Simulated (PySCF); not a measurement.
# CdH2 (SMILES [H][Cd][H]) at 6 levels

We compute a comparison of 6 runs (B2PLYP/STO-3G, B3LYP/STO-3G, wB97X-V/STO-3G, UMP2/STO-3G, QCISD(T)/STO-3G, CCSD(T)/STO-3G) of CdH2. Input form: a Python script.

The results are computed with PySCF 2.14.0.

7 further runs of the same task are left out: 1 that didn't finish, 6 set aside as unsound or not needed.

## Step 1: The system as given

CdH2: 3 atoms, total charge 0, spin state singlet. SMILES: `[H][Cd][H]`. The Cd1–H3 distance was set to 4.644 Å, away from the relaxed value. At this shape a bond of the SMILES string is far longer than usual.

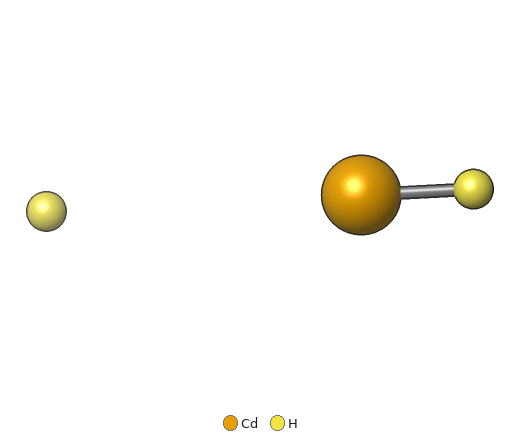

The structure, seen from a chosen angle (cadmium amber, hydrogen yellow).

## Step 2: A single-point energy at B2PLYP/STO-3G (run 1)

Input file job.py:

```python
from pyscf import gto, dft, mp

molecule = gto.M(
    atom='Cd -0.030214 -0.038064 2.985208; H -0.047924 -0.059744 4.641858; H 0.017190 0.021380 -1.657670',
    basis='sto-3g',
    verbose=3,
    max_memory=1860,
    spin=0,
)

myscf = dft.RKS(molecule, xc='0.53*HF + 0.47*B88, 0.73*LYP')
myscf.grids.level = 5
myscf.conv_tol = 1e-10
myscf.kernel()
if not myscf.converged:
    myscf = myscf.newton().run(myscf.mo_coeff, myscf.mo_occ)

pt = mp.MP2(myscf, frozen=14).run()
etot = myscf.e_tot + 0.27 * pt.e_corr
print('PT2 part  %.8f' % (0.27 * pt.e_corr))
print('E(%s) = %.9f' % ('B2PLYP', etot))
```

Run with:

```console
$ OMP_NUM_THREADS=1 python job.py
```

The program printed:

```text
converged SCF energy = -5413.91047478293
E(RMP2) = -5414.2582747741  E_corr = -0.347799991163185
E(SCS-RMP2) = -5414.32525625369  E_corr = -0.414781470756716
PT2 part  -0.09390600
E(B2PLYP) = -5414.004380781
```

It took 5.1 s on 1 thread of Arm Neoverse V2, shared host; peak memory 0.21 GiB.

## Step 3: The energy at B3LYP/STO-3G (run 2)

Input file calc.py:

```python
from pyscf import gto, dft

mol = gto.Mole()
mol.atom = '''
Cd    -0.057096    -0.071931     5.641226
H     -0.090563    -0.112900     8.771840
H      0.032484     0.040402    -3.132542
'''
mol.basis = 'sto-3g'
mol.verbose = 3
mol.unit = 'bohr'
mol.max_memory = 1860
mol.build()

mf = dft.RKS(mol, xc='b3lyp')
mf.grids.level = 5
mf.conv_tol = 1e-10
mf.kernel()
if not mf.converged:
    mf = mf.newton().run(mf.mo_coeff, mf.mo_occ)

e_tot = mf.e_tot
print('E = %.10f Eh' % e_tot)
```

Run with:

```console
$ OMP_NUM_THREADS=1 python calc.py
```

The program printed:

```text
converged SCF energy = -5414.42786169287
E = -5414.4278616929 Eh
```

Wall time 4.5 s (1 thread of Arm Neoverse V2, shared host); peak memory 0.21 GiB.

Runs 3 to 5 aren't shown in full; the table further down has their settings and results.

## Step 4: A single-point energy at CCSD(T)/STO-3G (run 6)

Input file input.py:

```python
from pyscf import gto, cc

mol = gto.M(
    atom='''
Cd  -0.030214  -0.038064   2.985208
H   -0.047924  -0.059744   4.641858
H    0.017190   0.021380  -1.657670
''',
    max_memory=1860,
    verbose=4,
    basis='sto-3g',
)

calc0 = mol.RHF()
calc0.conv_tol = 1e-10
calc0.kernel()
if not calc0.converged:
    calc0 = calc0.newton().run(calc0.mo_coeff, calc0.mo_occ)

mycc = cc.CCSD(calc0, frozen=14)
mycc.kernel()
e_t = mycc.ccsd_t()
e_tot = mycc.e_tot + e_t
print('E(%s) = %.9f' % ('CCSD(T)', e_tot))
```

Run with:

```console
$ OMP_NUM_THREADS=1 python input.py
```

The program printed:

```text
PySCF version 2.14.0

[INPUT] num. atoms = 3
[INPUT] num. electrons = 50
[INPUT] charge = 0
[INPUT] spin (= nelec alpha-beta = 2S) = 0
[INPUT] symmetry False subgroup None
[INPUT] Mole.unit = angstrom
[INPUT] Symbol           X                Y                Z      unit          X                Y                Z       unit  Magmom
[INPUT]  1 Cd    -0.030214000000  -0.038064000000   2.985208000000 AA   -0.057096185128  -0.071930535205   5.641225544861 Bohr   0.0
[INPUT]  2 H     -0.047924000000  -0.059744000000   4.641858000000 AA   -0.090563234794  -0.112899797586   8.771840329121 Bohr   0.0
[INPUT]  3 H      0.017190000000   0.021380000000  -1.657670000000 AA    0.032484392081   0.040402344543  -3.132542304908 Bohr   0.0

[... 62 lines left out ...]
converged SCF energy = -5412.35746675522
[... 12 lines left out ...]
Init t2, MP2 energy = -5412.52740619299  E_corr(MP2) -0.169939437769293
[... 19 lines left out ...]
CCSD converged
[... 2 lines left out ...]
E(CCSD(T)) = -5412.593408922
```

Wall time 0.88 s (1 thread of Arm Neoverse V2, shared host); peak memory 0.12 GiB.

## Step 5: The series

| run | level | frozen core orbitals | nlc grid | energy (Eh) | dipole moment (D) of the reference | HOMO energy (eV) | LUMO energy (eV) | wall time |
| --- | --- | --- | --- | --- | --- | --- | --- | --- |
| 1 | B2PLYP/STO-3G | 14 | – | -5414.004381 | 3.79 | -0.94 | 1.04 | 5.1 s |
| 2 | B3LYP/STO-3G | – | – | -5414.427862 | 3.26 | -0.84 | -0.03 | 4.5 s |
| 3 | wB97X-V/STO-3G | – | 1 | -5414.083395 | 4.03 | -1.84 | 1.75 | 12 s |
| 4 | UMP2/STO-3G | 14 | – | -5412.573966 | 1.62 | -3.51 | 7.41 | 0.96 s |
| 5 | QCISD(T)/STO-3G | 14 | – | -5412.592458 | 5.23 | -1.05 | 2.62 | 0.84 s |
| 6 | CCSD(T)/STO-3G | 14 | – | -5412.593409 | 5.23 | -1.05 | 2.62 | 0.88 s |

## Step 6: Summary of results

| quantity | value |
| --- | --- |
| run 6: total energy | -5412.59341 Eh |
| run 6: dipole moment (Hartree–Fock density) | 5.23 D |
| run 6: HOMO energy (Hartree–Fock orbitals) | -1.05 eV |
| run 6: LUMO energy (Hartree–Fock orbitals) | 2.62 eV |
| run 6: HOMO–LUMO gap (Hartree–Fock orbitals) | 3.67 eV |
| run 6: correlation energy (14 core orbitals frozen) | -235.9 mEh |
| run 6: (T) correction | -12.62 mEh |
| run 6: T1 diagnostic | 0.077 |

**Reading.** Over runs 1, 2, 3 the dipole moment (its size) runs from 3.26 D (B3LYP/STO-3G) to 4.03 D (wB97X-V/STO-3G). Over runs 1, 2, 3 the HOMO–LUMO gap runs from 0.81 eV (B3LYP/STO-3G) to 3.59 eV (wB97X-V/STO-3G). Totals of different functionals can't be ranked against each other. In runs 5, 6 the T1 diagnostic is large, so a single reference may not serve. In runs 1, 2, 3, 4, 5, 6 the basis is minimal, so the values are rough. In runs 1, 2, 3, 5, 6 a closed-shell determinant meets a far-stretched bond, which it describes badly. In runs 1, 2, 3, 4, 5, 6 relativity is left out where basis or elements ask for it. Spin contamination of the reference: run 4 ⟨S²⟩ = 1.01. Where it is this large, the reference is a mixture of spin states, and values that rest on it are in doubt. All runs together took 25 s, the longest 12 s.
